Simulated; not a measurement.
Geometry relaxation, with input and output: GaHO

- system: GaHO
- method: wB97X-V/def2-SVP, RKS

Figures and captions count atoms from 1; the log counts them from 0 in places.

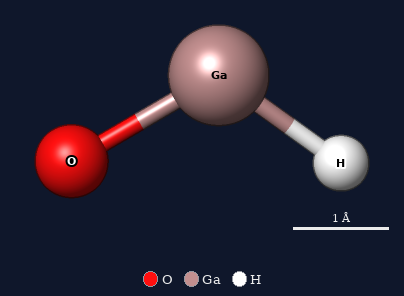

Fig. 1: The input geometry (ball-and-stick view, seen at a tilt). Sticks mark near contacts. Bond lengths as drawn: Ga–H 1.60 Å and Ga–O 1.79 Å.

## The input
```yaml
crystal:
  periodic: [false, false, false]
  atoms:
    - {symbol: O, position_ang: [0.281700, -0.375400, 0.340400]}
    - {symbol: Ga, position_ang: [1.972300, -0.895800, 0.047800]}
    - {symbol: H, position_ang: [2.521500, -1.941000, 1.134400]}
basis:
  gaussian:
    orbitals: def2-SVP
hamiltonian:
  xc: {name: wB97X-V}
relax: {}
```

Hardware: 1 thread of Arm Neoverse V2, 128 GiB of memory available, shared host.

Command:
```bash
dft run molecule.yaml --threads 1 --pin off --max-ram 3480MiB --events-out events.jsonl --progress --plain --runs-dir runs
```

## The program's output
```
The last accepted step is kept in runs//last_step.txt (removed where the run ends without a failure and the disk answers)
Functional definition: wB97X-V
  name "wB97X-V"
  parameter omega = 0.3/bohr
  parameter cx = 0.167
  parameter cx1 = 0.603
  parameter cx2 = 1.194
  parameter css0 = 0.556
  parameter css1 = -0.257
  parameter cos0 = 1.219
  parameter cos1 = -1.850
  parameter b = 6.0
  parameter c = 0.01
  exchange = spin_sum(e_x_unif_sr(omega)*poly(b97_u_x, 1 - cx, cx1, cx2)) + cx*exact_x_sr(omega) + exact_x_lr(omega)
  correlation = spin_sum(e_c_pw_same_spin*poly(b97_u_same, css0, css1))
      + integral(e_c_pw_opposite_spin*poly(b97_u_opposite, cos0, cos1)) + vv10(b, c)
532 factors; integrals over basis functions are off by at most 3.2e-4 eV
136 factors; integrals over basis functions are off by at most 3.1e-6 eV
mean field evaluation 1: about -54413.1579 eV, gradient 6.9e1 eV
mean field evaluation 2: about -54308.7521 eV, gradient 1.8e2 eV
mean field evaluation 4: about -54424.4647 eV, gradient 7.7e0 eV
mean field evaluation 8: about -54424.5744 eV, gradient 1.1e-1 eV
mean field evaluation 16: about -54424.5782 eV, gradient 3.2e-4 eV
mean field -54424.57816789 eV, -2000.0663573658 hartree, gradient 5.5e-5 eV, S^2 0.000000; 0 other end points of the search recorded, 0 dependent functions left out
the calculation of the forces begins
reference -54424.57816642 eV, -2000.0663573118 hartree; 20, 20 occupied and 31, 31 virtual orbitals, 532 factors
relax step   1: F+E_penalty+E_count = -54424.57816789 eV  Δ(F+E_penalty+E_count) = +0.000e0 eV  max|allowed force component| = 4.317e0 eV/Å  Δτ_max = 0.0000 Å  (35 SCF iters, accepted)
these checks for a lower state are left out or cut short: starts, cluster_reference, orbital_swaps, neighbouring_geometries, increment
532 factors; integrals over basis functions are off by at most 3.2e-4 eV
136 factors; integrals over basis functions are off by at most 3.1e-6 eV
mean field -54425.34071032 eV, -2000.0943802835 hartree, gradient 1.8e-5 eV, S^2 0.000000; 0 other end points of the search recorded, 0 dependent functions left out
the calculation of the forces begins
reference -54425.34070883 eV, -2000.0943802286 hartree; 20, 20 occupied and 31, 31 virtual orbitals, 532 factors
relax step   2: F+E_penalty+E_count = -54425.34071032 eV  Δ(F+E_penalty+E_count) = -7.625e-1 eV  max|allowed force component| = 3.174e0 eV/Å  Δτ_max = 0.1947 Å  (42 SCF iters, accepted)
these checks for a lower state are left out or cut short: starts, cluster_reference, orbital_swaps, neighbouring_geometries, increment
532 factors; integrals over basis functions are off by at most 4.1e-4 eV
136 factors; integrals over basis functions are off by at most 3.0e-6 eV
mean field evaluation 32: about -54425.8015 eV, gradient 2.6e-2 eV
mean field -54425.80704834 eV, -2000.1115178896 hartree, gradient 4.7e-5 eV, S^2 0.000000; 0 other end points of the search recorded, 0 dependent functions left out
the calculation of the forces begins
reference -54425.80704683 eV, -2000.1115178338 hartree; 20, 20 occupied and 31, 31 virtual orbitals, 532 factors
relax step   3: F+E_penalty+E_count = -54425.80704834 eV  Δ(F+E_penalty+E_count) = -4.663e-1 eV  max|allowed force component| = 1.952e0 eV/Å  Δτ_max = 0.1948 Å  (36 SCF iters, accepted)
these checks for a lower state are left out or cut short: starts, cluster_reference, orbital_swaps, neighbouring_geometries, increment
532 factors; integrals over basis functions are off by at most 3.6e-4 eV
136 factors; integrals over basis functions are off by at most 3.0e-6 eV
mean field -54426.05436505 eV, -2000.1206066111 hartree, gradient 5.2e-5 eV, S^2 0.000000; 0 other end points of the search recorded, 0 dependent functions left out
the calculation of the forces begins
reference -54426.05436354 eV, -2000.1206065554 hartree; 20, 20 occupied and 31, 31 virtual orbitals, 532 factors
relax step   4: F+E_penalty+E_count = -54426.05436505 eV  Δ(F+E_penalty+E_count) = -2.473e-1 eV  max|allowed force component| = 4.007e-1 eV/Å  Δτ_max = 0.2000 Å  (34 SCF iters, accepted)
these checks for a lower state are left out or cut short: starts, cluster_reference, orbital_swaps, neighbouring_geometries, increment
532 factors; integrals over basis functions are off by at most 3.4e-4 eV
136 factors; integrals over basis functions are off by at most 3.0e-6 eV
mean field -54426.06164091 eV, -2000.1208739937 hartree, gradient 6.7e-5 eV, S^2 0.000000; 0 other end points of the search recorded, 0 dependent functions left out
the calculation of the forces begins
reference -54426.06163940 eV, -2000.1208739383 hartree; 20, 20 occupied and 31, 31 virtual orbitals, 532 factors
relax step   5: F+E_penalty+E_count = -54426.06164091 eV  Δ(F+E_penalty+E_count) = -7.276e-3 eV  max|allowed force component| = 2.841e-2 eV/Å  Δτ_max = 0.0332 Å  (30 SCF iters, accepted)
these checks for a lower state are left out or cut short: starts, cluster_reference, orbital_swaps, neighbouring_geometries, increment
532 factors; integrals over basis functions are off by at most 3.3e-4 eV
136 factors; integrals over basis functions are off by at most 3.0e-6 eV
mean field -54426.06166946 eV, -2000.1208750430 hartree, gradient 6.3e-5 eV, S^2 0.000000; 0 other end points of the search recorded, 0 dependent functions left out
the calculation of the forces begins
reference -54426.06166795 eV, -2000.1208749875 hartree; 20, 20 occupied and 31, 31 virtual orbitals, 532 factors
relax step   6: F+E_penalty+E_count = -54426.06166946 eV  Δ(F+E_penalty+E_count) = -2.855e-5 eV  max|allowed force component| = 3.439e-3 eV/Å  Δτ_max = 0.0014 Å  (24 SCF iters, accepted)
532 factors; integrals over basis functions are off by at most 3.3e-4 eV
136 factors; integrals over basis functions are off by at most 3.0e-6 eV
mean field evaluation 64: about -54426.0616 eV, gradient 7.5e-2 eV
```

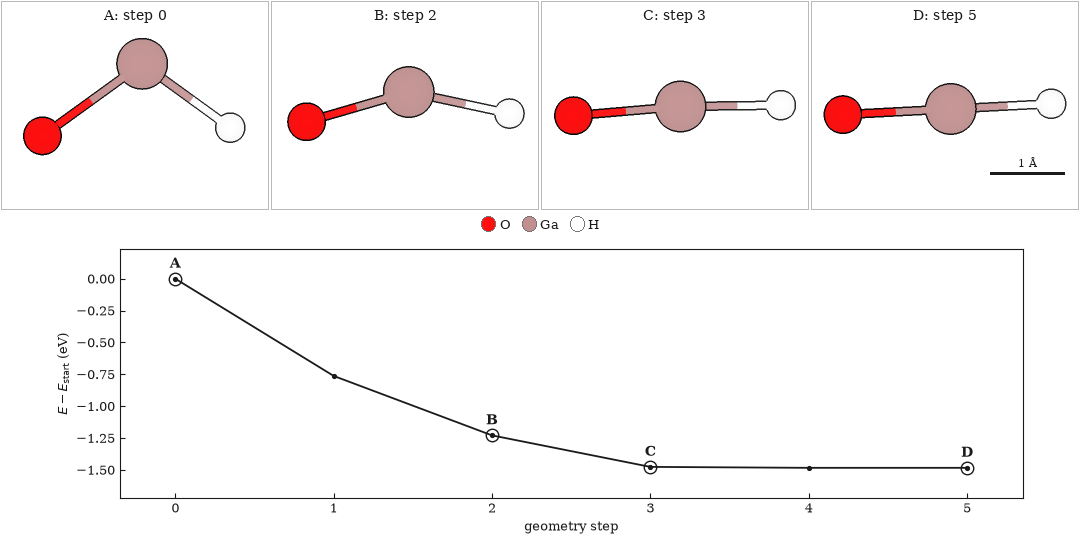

Fig. 2: Frames of the relaxation (ball-and-stick view, seen at a tilt) above the curves, on which the letters mark them (the first geometry is step 0 here and step 1 in the log).

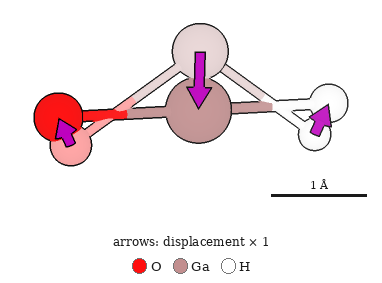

Fig. 3: Start (faint) and end (solid) with the displacements as pink arrows, at true length (ball-and-stick view, seen at a tilt). The two geometries are laid on each other by the best rigid fit. After 5 geometry steps the energy has fallen by 1.484 eV. Largest force component: 4.3 eV/Å at the start, 0.0034 eV/Å at the end. Ga2 moves most after the best rigid fit: 0.62 Å. By element the largest moves are Ga 0.62 Å, H 0.36 Å, O 0.33 Å. Among the contacts that change: O1–Ga2 1.793 → 1.635 Å, Ga2–H3 1.605 → 1.522 Å. Among the angles that change: O1–Ga2–H3 113.7° → 180.0°. (Atoms are counted from 1 in the order of the input.)

```
mean field -54426.06166946 eV, -2000.1208750430 hartree, gradient 6.3e-5 eV, S^2 0.000000; 1 other end points of the search recorded, 0 dependent functions left out
the calculation of the forces begins
reference -54426.06166795 eV, -2000.1208749875 hartree; 20, 20 occupied and 31, 31 virtual orbitals, 532 factors
Total energy: -54426.06166795 eV, -2000.1208749875 hartree
Atom 0 at     0.333902    -0.192619     0.063178 Å, force     0.000093    -0.000058     0.000023 eV/Å
Atom 1 at     1.621586    -1.091488     0.518024 Å, force     0.003346    -0.002362     0.001218 eV/Å
Atom 2 at     2.820013    -1.928092     0.941398 Å, force    -0.003439     0.002420    -0.001241 eV/Å
Dipole moment:     0.722905    -0.504622     0.255347 e Å
```

## Trajectory as extended XYZ (Å, eV, eV/Å), 6 frames, from step=1 to step=6
```
3
Properties=species:S:1:pos:R:3:forces:R:3 step=1 energy=-54424.57817
O     0.2817   -0.3754    0.3404    3.6445  -0.5892  -1.3492
Ga    1.9723   -0.8958    0.0478   -4.3171   0.2294   2.2300
H     2.5215   -1.9410    1.1344    0.6725   0.3598  -0.8808
3
Properties=species:S:1:pos:R:3:forces:R:3 step=2 energy=-54425.34071
O     0.2579   -0.2886    0.2374    2.8309  -0.7313  -0.6789
Ga    1.8552   -0.9521    0.1927   -3.1744   0.2853   1.4825
H     2.6624   -1.9714    1.0925    0.3436   0.4460  -0.8037
3
Properties=species:S:1:pos:R:3:forces:R:3 step=3 energy=-54425.80705
O     0.3184   -0.2612    0.1648   -1.9522   1.3736  -0.7042
Ga    1.7238   -0.9964    0.3296    1.8803  -1.7959   1.3161
H     2.7333   -1.9546    1.0282    0.0719   0.4223  -0.6119
3
Properties=species:S:1:pos:R:3:forces:R:3 step=4 energy=-54426.05437
O     0.3315   -0.2032    0.0788   -0.4007   0.3254  -0.2032
Ga    1.6367   -1.0775    0.4903    0.3571  -0.3572   0.2716
H     2.8073   -1.9315    0.9535    0.0436   0.0317  -0.0685
3
Properties=species:S:1:pos:R:3:forces:R:3 step=5 energy=-54426.06164
O     0.3343   -0.1934    0.0640   -0.0284   0.0222  -0.0132
Ga    1.6224   -1.0911    0.5170    0.0154  -0.0156   0.0120
H     2.8188   -1.9278    0.9417    0.0130  -0.0066   0.0012
3
Properties=species:S:1:pos:R:3:forces:R:3 step=6 energy=-54426.06167
O     0.3339   -0.1926    0.0632    0.0001  -0.0001   0.0000
Ga    1.6216   -1.0915    0.5180    0.0033  -0.0024   0.0012
H     2.8200   -1.9281    0.9414   -0.0034   0.0024  -0.0012
```

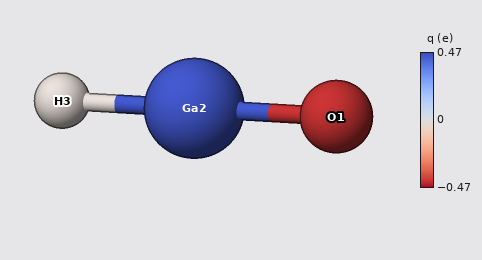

Fig. 4: Mulliken charges, as the colour of each atom (ball-and-stick view, seen at an oblique angle; atoms are numbered from 1 in the order of the input). By element: O −0.43, Ga +0.44 and H −0.02 e.

## Key numbers

- outcome: converged
- total energy: −2000.120875 hartree
- basis functions: 51
- largest force: 0.004 eV/Å
- SCF solution under orbital rotations: stable
- dipole moment: 4.41 D
- wall time: 24 s
- peak memory: 0.13 GiB
